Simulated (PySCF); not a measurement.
# MgCl (SMILES [Mg][Cl]) at FCI/STO-3G

What is the energy change on altering one bond length of MgCl at FCI/STO-3G? The job is set up through a Python script.

Program for the calculation: PySCF 2.14.0.

10 further runs of the same task are left out: 10 set aside as unsound or not needed.

## 1. The molecule

MgCl has 2 atoms, charge 0, and is taken as a doublet. As SMILES, `[Mg][Cl]`. The shape is that of a PBE0-D4/def2-TZVP optimisation.

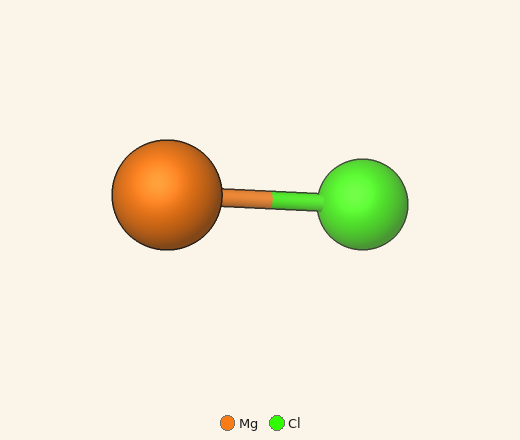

Viewed from a chosen angle; magnesium orange, chlorine green.

## 2. A single-point energy at FCI/STO-3G

The input, run.py:

```python
# [Mg][Cl]
from pyscf import gto, scf, mcscf

molecule = gto.Mole()
molecule.atom = '''
Mg   0.955300  -0.365300   0.475300
Cl  -0.925900   0.305200  -0.471200
'''
molecule.verbose = 3
molecule.max_memory = 1860
molecule.spin = 1
molecule.basis = 'sto-3g'
molecule.charge = 0
molecule.build()

myscf = scf.ROHF(molecule)
myscf.conv_tol = 1e-10
myscf.kernel()
if not myscf.converged:
    myscf = myscf.newton().run(myscf.mo_coeff, myscf.mo_occ)

cas = mcscf.CASCI(myscf, myscf.mo_coeff.shape[-1] - 6, (molecule.nelec[0] - 6, molecule.nelec[1] - 6))  # full CI above the frozen core
cas.fix_spin_(ss=0.75)
cas.kernel()
e_tot = cas.e_tot
print('E(%s) = %.9f' % ('FCI', e_tot))
```

Launch:

```sh
$ OMP_NUM_THREADS=1 python run.py
```

Output:

```text
converged SCF energy = -651.741600274574
CASCI E = -651.767741807396  E(CI) = -93.3494080632726  S^2 = 0.7500000
E(FCI) = -651.767741807
```

Wall time 2 s (1 thread of Arm Neoverse V2, shared host); peak memory 0.14 GiB.

## 3. The distorted shape at the same level

The input, input.py:

```python
from pyscf import gto, scf, mcscf

mol = gto.Mole()
mol.atom = [
    ('Mg', (1.331568, -0.499410, 0.664614)),
    ('Cl', (-0.925900, 0.305200, -0.471200)),
]
mol.spin = 1
mol.basis = 'sto-3g'
mol.max_memory = 1860
mol.verbose = 4
mol.build()

mf = scf.ROHF(mol)
mf.conv_tol = 1e-10
mf.kernel()
if not mf.converged:
    mf = mf.newton().run(mf.mo_coeff, mf.mo_occ)

cas = mcscf.CASCI(mf, mf.mo_coeff.shape[-1] - 6, (mol.nelec[0] - 6, mol.nelec[1] - 6))  # full CI above the frozen core
cas.fix_spin_(ss=0.75)
cas.kernel()
etot = cas.e_tot
print('E = %.10f Eh' % etot)
```

Launch:

```sh
$ OMP_NUM_THREADS=1 python input.py
```

Output:

```text
PySCF version 2.14.0

[INPUT] num. atoms = 2
[INPUT] num. electrons = 29
[INPUT] charge = 0
[INPUT] spin (= nelec alpha-beta = 2S) = 1
[INPUT] symmetry False subgroup None
[INPUT] Mole.unit = angstrom
[INPUT] Symbol           X                Y                Z      unit          X                Y                Z       unit  Magmom
[INPUT]  1 Mg     1.331568000000  -0.499410000000   0.664614000000 AA    2.516298836235  -0.943748123869   1.255938438552 Bohr   0.0
[INPUT]  2 Cl    -0.925900000000   0.305200000000  -0.471200000000 AA   -1.749697418735   0.576744413217  -0.890438949895 Bohr   0.0

nuclear repulsion = 40.7044100705396
number of shells = 10
number of NR pGTOs = 54
number of NR cGTOs = 18
basis = sto-3g
ecp = {}

******** <class 'pyscf.scf.rohf.ROHF'> ********
method = ROHF
initial guess = minao
damping factor = 0
level_shift factor = 0
DIIS = <class 'pyscf.scf.diis.CDIIS'>
diis_start_cycle = 1
diis_space = 8
diis_damp = 0
SCF conv_tol = 1e-10
SCF conv_tol_grad = None
SCF max_cycles = 50
direct_scf = True
direct_scf_tol = 1e-13
num. doubly occ = 14  num. singly occ = 1
Set gradient conv threshold to 1e-05
init E= -650.957198710566
  HOMO = -0.117332036511135  LUMO = 0.384895101865379  gap/eV = 13.66630
cycle= 1 E= -651.677601166663  delta_E= -0.72  |g|= 0.129  |ddm|= 1.28
  HOMO = -0.0136271121976047  LUMO = 0.417985523387016  gap/eV = 11.74478
cycle= 2 E= -651.698679745048  delta_E= -0.0211  |g|= 0.0353  |ddm|= 0.386
  HOMO = 0.0119964607891828  LUMO = 0.444369810476575  gap/eV = 11.76548
cycle= 3 E= -651.700743071262  delta_E= -0.00206  |g|= 0.0101  |ddm|= 0.121
  HOMO = 0.0130190125957194  LUMO = 0.443679057601141  gap/eV = 11.71886
cycle= 4 E= -651.700942707924  delta_E= -0.0002  |g|= 0.00106  |ddm|= 0.0472
  HOMO = 0.0134800474256612  LUMO = 0.44310253933605  gap/eV = 11.69062
cycle= 5 E= -651.700944164829  delta_E= -1.46e-06  |g|= 0.000159  |ddm|= 0.00352
  HOMO = 0.0134938115009878  LUMO = 0.443173462672925  gap/eV = 11.69218
cycle= 6 E= -651.700944207115  delta_E= -4.23e-08  |g|= 1.22e-05  |ddm|= 0.000714
  HOMO = 0.0134898901526973  LUMO = 0.443177619219026  gap/eV = 11.69240
cycle= 7 E= -651.700944207333  delta_E= -2.17e-10  |g|= 3.26e-06  |ddm|= 4.15e-05
  HOMO = 0.013492403600864  LUMO = 0.443179089104791  gap/eV = 11.69237
cycle= 8 E= -651.700944207347  delta_E= -1.39e-11  |g|= 2.96e-07  |ddm|= 1.12e-05
  HOMO = 0.0134920487012501  LUMO = 0.443179031388169  gap/eV = 11.69238
Extra cycle  E= -651.700944207347  delta_E=    0  |g|= 7.19e-08  |ddm|= 5.91e-07
converged SCF energy = -651.700944207347

******** <class 'pyscf.mcscf.casci.CASCI'> ********
CAS (9e+8e, 12o), ncore = 6, nvir = 0
natorb = False
canonicalization = True
sorting_mo_energy = False
******** <class 'pyscf.fci.addons.SpinPenaltyFCISolver'> ********
max. cycles = 200
conv_tol = 1e-08
davidson only = True
linear dependence = 1e-12
level shift = 0.001
max iter space = 12
nroots = 1
pspace_size = 400
spin = None
Density matrix diagonal elements [1.9995876  1.99755146 1.99755146 1.99782244 1.99950626 1.98219142
 1.99938023 1.99938023 1.00458919 0.00627987 0.00627987 0.00987996]
CASCI converged
CASCI E = -651.725970116717  E(CI) = -90.5156628179843  S^2 = 0.7500000
E = -651.7259701167 Eh
```

It took 2.2 s on 1 thread of Arm Neoverse V2, shared host; peak memory 0.14 GiB.

## 4. Summary of results

At FCI/STO-3G, 6 core orbitals frozen:

```
                                                           quantity          value
                                          first shape: total energy  -651.76774 Eh
                  first shape: dipole moment (Hartree–Fock density)         6.48 D
           first shape: correlation energy (6 core orbitals frozen)      -26.1 mEh
                                      distorted shape: total energy  -651.72597 Eh
              distorted shape: dipole moment (Hartree–Fock density)         9.14 D
       distorted shape: correlation energy (6 core orbitals frozen)      -25.0 mEh
energy change with the Mg1–Cl2 bond stretched from 2.210 to 2.652 Å       1.137 eV
```

With the Mg1–Cl2 bond stretched from 2.210 to 2.652 Å the energy rises by 1.14 eV (26 kcal/mol). The first shape isn't relaxed at this level, so the change isn't measured from a minimum. The minimal basis adds a large error of its own.
